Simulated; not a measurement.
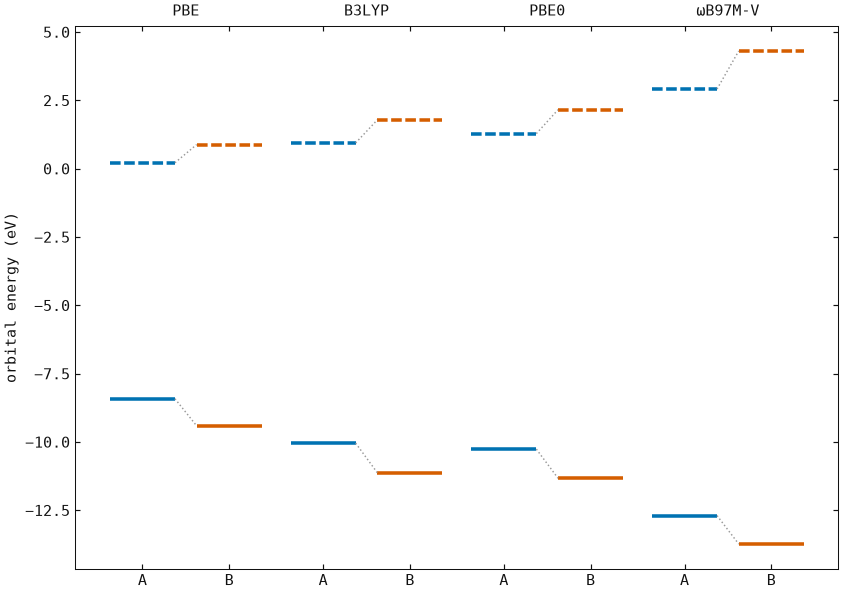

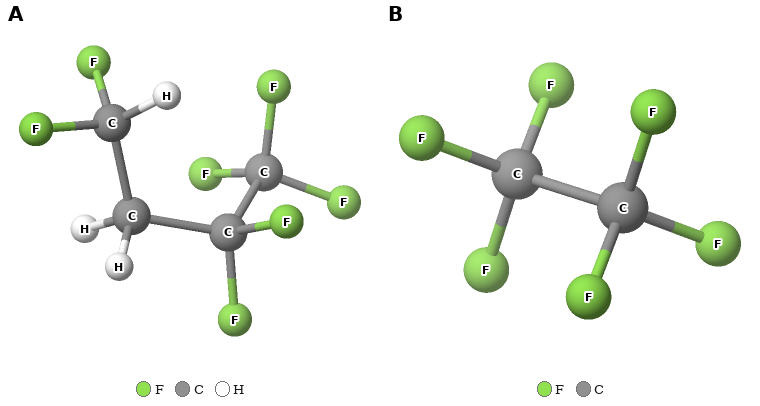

One change: A, C₄H₃F₇ (SMILES FC(F)CC(F)(F)C(F)(F)F), becomes B, C₂F₆ (SMILES FC(F)(F)C(F)(F)F). C₂H₃F₂ (bound through C) on C is replaced by F. HOMO (solid) and LUMO (dashed) computed in def2-TZVPP at PBE0-D4/def2-TZVP geometries, both minima by their frequencies, gas phase. Empty levels above zero depend strongly on the basis.

What does the change do to HOMO and LUMO?

Answer. PBE: the HOMO falls by 0.99 eV, the LUMO rises by 0.67 eV, and the separation goes from 8.64 to 10.29 eV. B3LYP: the HOMO falls by 1.08 eV, the LUMO rises by 0.84 eV, and the separation goes from 10.99 to 12.91 eV. PBE0: the HOMO falls by 1.07 eV, the LUMO rises by 0.88 eV, and the separation goes from 11.55 to 13.49 eV. ωB97M-V: the HOMO falls by 1.04 eV, the LUMO rises by 1.39 eV, and the separation goes from 15.61 to 18.04 eV.

Do the functionals agree on the effect?

Answer. They agree on the direction for both levels; the HOMO shift lies between −1.08 and −0.99 eV and the LUMO shift between 0.67 and 1.39 eV, while the separations themselves differ by up to 7.8 eV between functionals.

Caveats: one conformer of each flexible molecule.
